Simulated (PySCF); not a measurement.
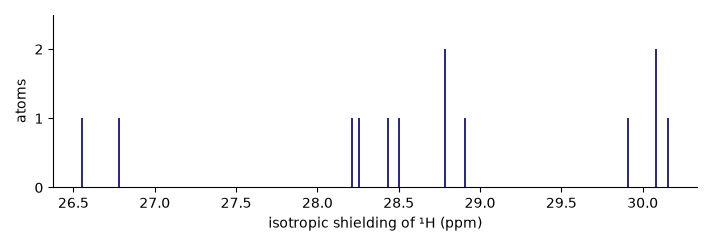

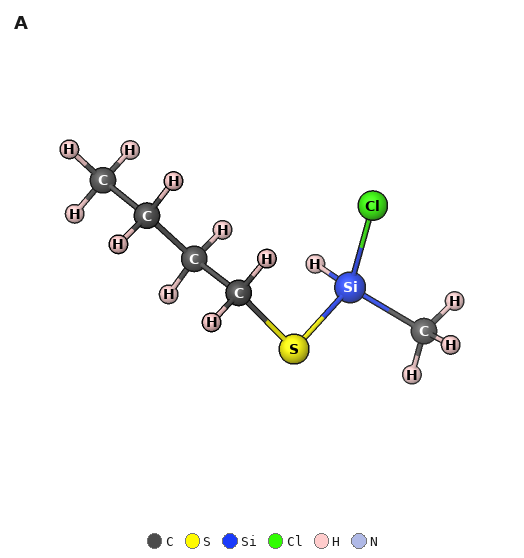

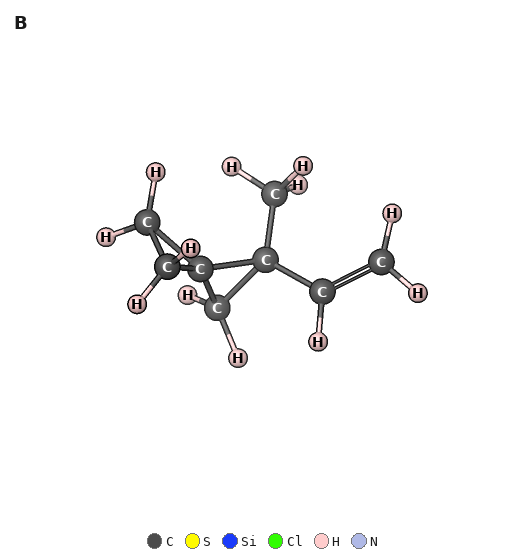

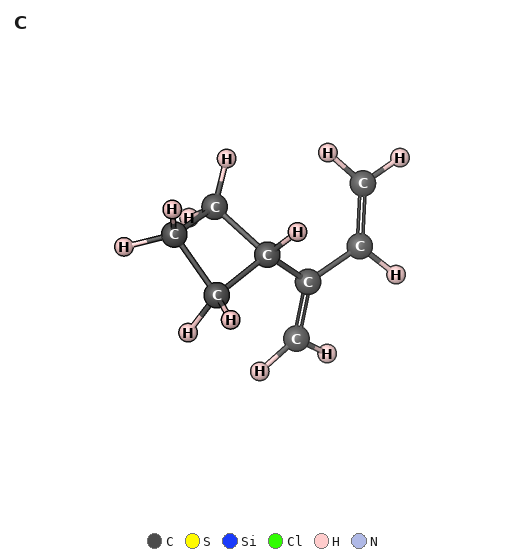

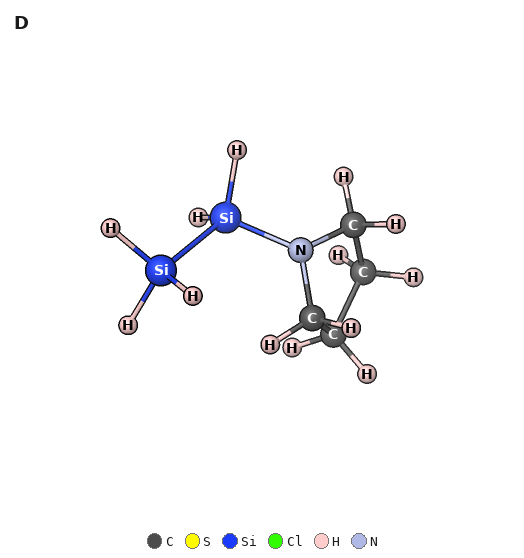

The sticks are computed shieldings of one of the molecules, for one fixed geometry (GFN2-xTB) with near-equal lines merged to their mean. Low shielding means a high chemical shift. Method: GIAO PBE0/pcSseg-1 NMR shielding, non-relativistic, gas phase (PySCF 2.14.0).

**Which molecule gives this pattern?**

D, `[SiH3][SiH2]N1CCCC1`. Its 13 H atoms give lines at 26.56, 26.78, 28.21, 28.26, 28.43, 28.50, 28.79 (2 atoms), 28.91, 29.91, 30.08 (2 atoms), 30.16 ppm.

The geometry is semi-empirical. Around Si such bond lengths and angles can be off by a tenth of an ångström or more and by several degrees, and values that hang on the shape move with them.

Timing: 4 timed runs behind this (PBE0/pcSseg-1 NMR shielding; inputs of 20 to 21 atoms) needed 29 to 70 s of wall time each, on one thread (processor not recorded).
